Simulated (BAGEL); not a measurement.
# RI-MP2/def2-SVPD (density fitting with qzvpp-jkfit) run of CH3AlF2 (SMILES [CH3][Al]([F])[F])

Aim: the energy change on altering one bond length of CH3AlF2 at RI-MP2/def2-SVPD (density fitting with qzvpp-jkfit), from 2 runs. 

The results are computed with BAGEL 1.2.2.

1 further run of the same task is left out (set aside as unsound or not needed).

**1. The molecule**

The species is CH3AlF2 (7 atoms), meant as a singlet with charge 0. As SMILES, `[CH3][Al]([F])[F]`. The coordinates come from a PBE0-D4/def2-TZVP relaxation.

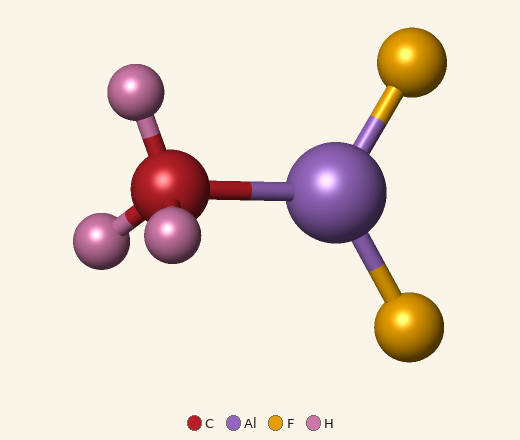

The structure, seen from a chosen angle (carbon red, aluminium purple, fluorine amber, hydrogen pink).

**2. The energy at RI-MP2/def2-SVPD (density fitting with qzvpp-jkfit)**

The input, job.json:

```json
{ "bagel": [

{
  "title": "molecule",
  "basis": "def2-svpd.json",
  "df_basis": "qzvpp-jkfit",
  "angstrom": "true",
  "geometry": [
    { "atom": "C", "xyz": [      -0.253600,       0.825900,      -0.238700 ] },
    { "atom": "Al", "xyz": [       0.293100,      -0.956200,       0.245500 ] },
    { "atom": "F", "xyz": [       1.513200,      -1.219500,       1.315500 ] },
    { "atom": "F", "xyz": [      -0.423400,      -2.297600,      -0.378600 ] },
    { "atom": "H", "xyz": [      -1.075800,       0.816000,      -0.956100 ] },
    { "atom": "H", "xyz": [      -0.573400,       1.384500,       0.645100 ] },
    { "atom": "H", "xyz": [       0.581100,       1.378900,      -0.678200 ] }
  ]
},

{ "title": "hf" },

{ "title": "mp2", "ncore": 8 }

]}
```

The basis set def2-SVPD is read from a file made from the Basis Set Exchange's data (not shown).

The run is started by

```
BAGEL_NUM_THREADS=1 BAGEL job.json > job.out
```

The program printed:

```text
* using 1 threads per process

  ===============================================================
  ===============================================================

  *** Geometry ***

  { "atom" : "C", "xyz" : [     -0.479235,      1.560725,     -0.451078 ] },
  { "atom" : "Al", "xyz" : [      0.553879,     -1.806956,      0.463928 ] },
  { "atom" : "F", "xyz" : [      2.859534,     -2.304521,      2.485935 ] },
  { "atom" : "F", "xyz" : [     -0.800110,     -4.341835,     -0.715450 ] },
  { "atom" : "H", "xyz" : [     -2.032967,      1.542017,     -1.806767 ] },
  { "atom" : "H", "xyz" : [     -1.083569,      2.616326,      1.219062 ] },
  { "atom" : "H", "xyz" : [      1.098120,      2.605743,     -1.281612 ] },

  Number of auxiliary basis functions:      411

  Since a DF basis is specified, we compute 2- and 3-index integrals:
    o Being stored without compression. Storage requirement is 0.043 GB

  Number of basis functions:      114
  Number of electrons      :       40

    * METHOD: MOLECULE                             0.31

  *** RHF ***

  === Nuclear Repulsion ===
   156.1292904402

      * DIIS with orbital gradients will be used.

  === RHF iteration (def2-svpd.json) ===
      0       -479.90180761          0.02348562           0.10
      1       -480.14571188          0.01736508           0.10
      2       -480.32474231          0.00157252           0.10
      3       -480.32638583          0.00061564           0.10
      4       -480.32660863          0.00010652           0.10
      5       -480.32661974          0.00002046           0.10
      6       -480.32662024          0.00000424           0.10
      7       -480.32662027          0.00000131           0.10
      8       -480.32662027          0.00000029           0.10
      9       -480.32662027          0.00000009           0.10
     10       -480.32662027          0.00000003           0.10
     11       -480.32662027          0.00000001           0.10
    * SCF iteration converged.

    * Permanent dipole moment:
           (    0.266908,    -0.853127,     0.236425) a.u.

    * METHOD: HF                                   1.43

  *** RHF ***

  === Nuclear Repulsion ===
   156.1292904402

      * DIIS with orbital gradients will be used.

  === RHF iteration (def2-svpd.json) ===
      0       -480.32662027          0.00000000           0.10
    * SCF iteration converged.

    * Permanent dipole moment:
           (    0.266907,    -0.853127,     0.236425) a.u.

  === DF-MP2 calculation ===

    * freezing 8 orbitals
    * 3-index integral transformation done
    * assembly done

      MP2 correlation energy:   -0.6096826357      0.08

      MP2 total energy:       -480.9363029055

    * METHOD: MP2                                  0.30

  ===============================================================
```

Run time: 2.2 s. Hardware: 1 thread of Arm Neoverse N1, shared host; peak memory 0.13 GiB.

**3. The distorted shape**

The input, calc.json:

```json
{ "bagel" : [

{
  "title" : "molecule",
  "basis" : "def2-svpd.json",
  "df_basis" : "qzvpp-jkfit",
  "angstrom" : true,
  "geometry" : [
    { "atom" : "C", "xyz" : [       0.002233,       0.379033,      -0.945720 ] },
    { "atom" : "Al", "xyz" : [       0.548933,      -1.403067,      -0.461520 ] },
    { "atom" : "F", "xyz" : [       1.769033,      -1.666367,       0.608480 ] },
    { "atom" : "F", "xyz" : [      -0.167567,      -2.744467,      -1.085620 ] },
    { "atom" : "H", "xyz" : [      -0.819967,       0.369133,      -1.663120 ] },
    { "atom" : "H", "xyz" : [      -0.573400,       1.384500,       0.645100 ] },
    { "atom" : "H", "xyz" : [       0.836933,       0.932033,      -1.385220 ] }
  ]
},

{ "title" : "hf", "charge" : 0 },

{ "title" : "mp2", "charge" : 0, "ncore" : 8 }

]}
```

The basis set def2-SVPD is read from a file made from the Basis Set Exchange's data (not shown).

The run is started by

```
BAGEL_NUM_THREADS=1 BAGEL calc.json > calc.out
```

The program printed:

```text
* using 1 threads per process

  ===============================================================
  ===============================================================

  *** Geometry ***

  { "atom" : "C", "xyz" : [      0.004220,      0.716269,     -1.787152 ] },
  { "atom" : "Al", "xyz" : [      1.037333,     -2.651412,     -0.872146 ] },
  { "atom" : "F", "xyz" : [      3.342988,     -3.148977,      1.149861 ] },
  { "atom" : "F", "xyz" : [     -0.316656,     -5.186291,     -2.051524 ] },
  { "atom" : "H", "xyz" : [     -1.549513,      0.697560,     -3.142841 ] },
  { "atom" : "H", "xyz" : [     -1.083569,      2.616326,      1.219062 ] },
  { "atom" : "H", "xyz" : [      1.581574,      1.761287,     -2.617686 ] },

  Number of auxiliary basis functions:      411

  Since a DF basis is specified, we compute 2- and 3-index integrals:
    o Being stored without compression. Storage requirement is 0.043 GB

  Number of basis functions:      114
  Number of electrons      :       40

    * METHOD: MOLECULE                             0.31

  *** RHF ***

  === Nuclear Repulsion ===
   153.7378300428

      * DIIS with orbital gradients will be used.

  === RHF iteration (def2-svpd.json) ===
      0       -479.73039505          0.02358528           0.10
      1       -479.99132864          0.01793373           0.10
      2       -480.18247908          0.00190374           0.10
      3       -480.18598808          0.00067920           0.10
      4       -480.18640176          0.00022249           0.10
      5       -480.18646783          0.00004687           0.10
      6       -480.18647150          0.00000928           0.10
      7       -480.18647160          0.00000226           0.10
      8       -480.18647160          0.00000087           0.10
      9       -480.18647160          0.00000028           0.10
     10       -480.18647160          0.00000008           0.10
     11       -480.18647160          0.00000004           0.10
     12       -480.18647160          0.00000001           0.10
     13       -480.18647160          0.00000000           0.10
    * SCF iteration converged.

    * Permanent dipole moment:
           (    0.137962,    -0.626646,     0.593257) a.u.

    * METHOD: HF                                   1.65

  *** RHF ***

  === Nuclear Repulsion ===
   153.7378300428

      * DIIS with orbital gradients will be used.

  === RHF iteration (def2-svpd.json) ===
      0       -480.18647160          0.00000000           0.10
    * SCF iteration converged.

    * Permanent dipole moment:
           (    0.137962,    -0.626646,     0.593257) a.u.

  === DF-MP2 calculation ===

    * freezing 8 orbitals
    * 3-index integral transformation done
    * assembly done

      MP2 correlation energy:   -0.6198936049      0.08

      MP2 total energy:       -480.8063652077

    * METHOD: MP2                                  0.30

  ===============================================================
```

It took 2.4 s on 1 thread of Arm Neoverse N1, shared host; peak memory 0.13 GiB.

**4. Outcome**

Level: RI-MP2/def2-SVPD (density fitting with qzvpp-jkfit), 8 core orbitals frozen.

| quantity | value |
| --- | --- |
| first shape: total energy | -480.93630 Eh |
| first shape: correlation energy (8 core orbitals frozen) | -609.7 mEh |
| distorted shape: total energy | -480.80637 Eh |
| distorted shape: correlation energy (8 core orbitals frozen) | -619.9 mEh |
| energy change with the C1–H6 bond stretched from 1.093 to 1.968 Å | 3.536 eV |

With the C1–H6 bond stretched from 1.093 to 1.968 Å the energy rises by 3.54 eV (82 kcal/mol). The first shape isn't relaxed at this level, so the change isn't measured from a minimum.
